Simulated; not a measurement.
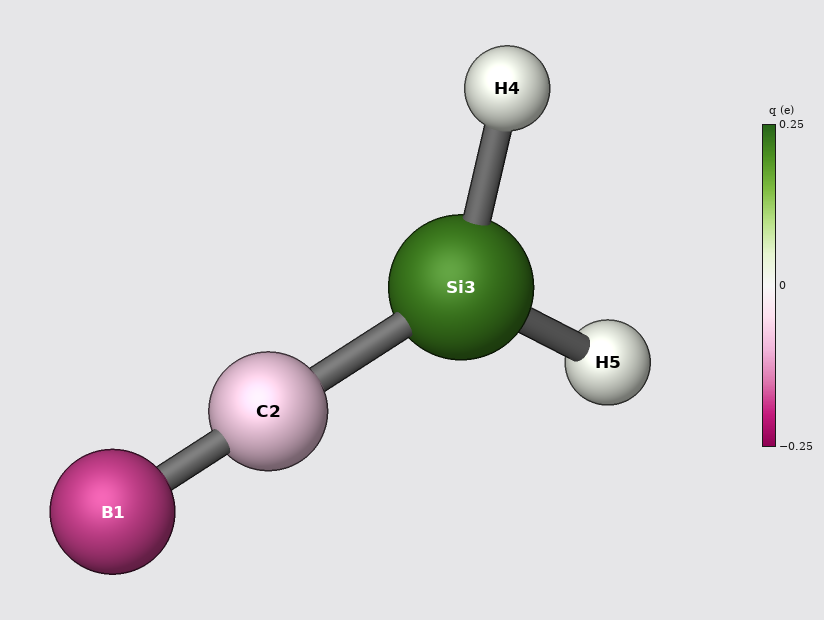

Atoms are coloured by their Mulliken charges. Charge 0, doublet. The computed structure is the end point of a PBE0-D4/def2-TZVP optimisation. No frequency run is at hand to confirm it as a minimum. Properties computed with UKS PBE0-D4/def2-TZVP.

List the Mulliken charges.

```
atom  value (e)
  B1      −0.18
  C2      −0.07
 Si3       0.22
  H4       0.02
  H5       0.02
```

Mulliken values depend strongly on the basis set and can even reverse the polarity of a bond.

Time and hardware: the PBE0-D4/def2-TZVP run behind this (5 atoms in its input) took 11 s of wall time on 2 threads of Arm Neoverse V2. The host was shared, so the time is rough. The program was a development build.
